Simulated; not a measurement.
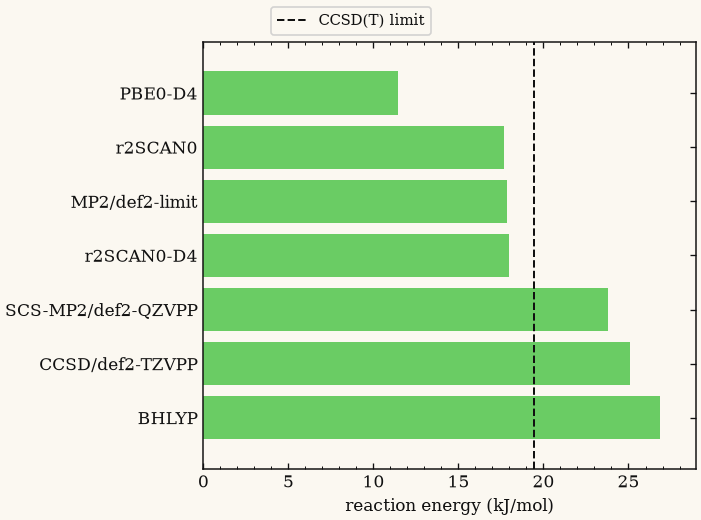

Electronic reaction energy of CH₃AlCl₂O (C[O][Al]([Cl])[Cl]) + H₂S (S) → AlHSCl₂ ([SH][Al]([Cl])[Cl]) + CH₄O (CO) (SMILES in brackets) at several levels (functionals in def2-TZVPP unless a basis is named), isolated molecules at PBE0-D4 triple-zeta geometries, minima by their frequencies, no zero-point or thermal terms. The line is frozen-core CCSD(T) at the basis limit (MP2 extrapolated from triple and quadruple zeta, plus CCSD(T) less MP2 in a smaller set). No dispersion term is added to r2SCAN0 and BHLYP. The distance of SCS-MP2/def2-QZVPP and CCSD/def2-TZVPP to the limit includes basis error.

What range do the values span, the line included?

From 11.5 kJ/mol (PBE0-D4) to 26.8 kJ/mol (BHLYP).

Give the values.

| level | kJ/mol | less CCSD(T) limit |
| --- | --- | --- |
| PBE0-D4 | 11.5 | −8.0 |
| r2SCAN0 | 17.7 | −1.8 |
| MP2/def2-limit | 17.9 | −1.6 |
| r2SCAN0-D4 | 18.0 | −1.5 |
| SCS-MP2/def2-QZVPP | 23.8 | 4.4 |
| CCSD/def2-TZVPP | 25.1 | 5.6 |
| BHLYP | 26.8 | 7.4 |
| CCSD(T) limit | 19.4 | 0.0 |

Caveats: one conformer of each flexible molecule.
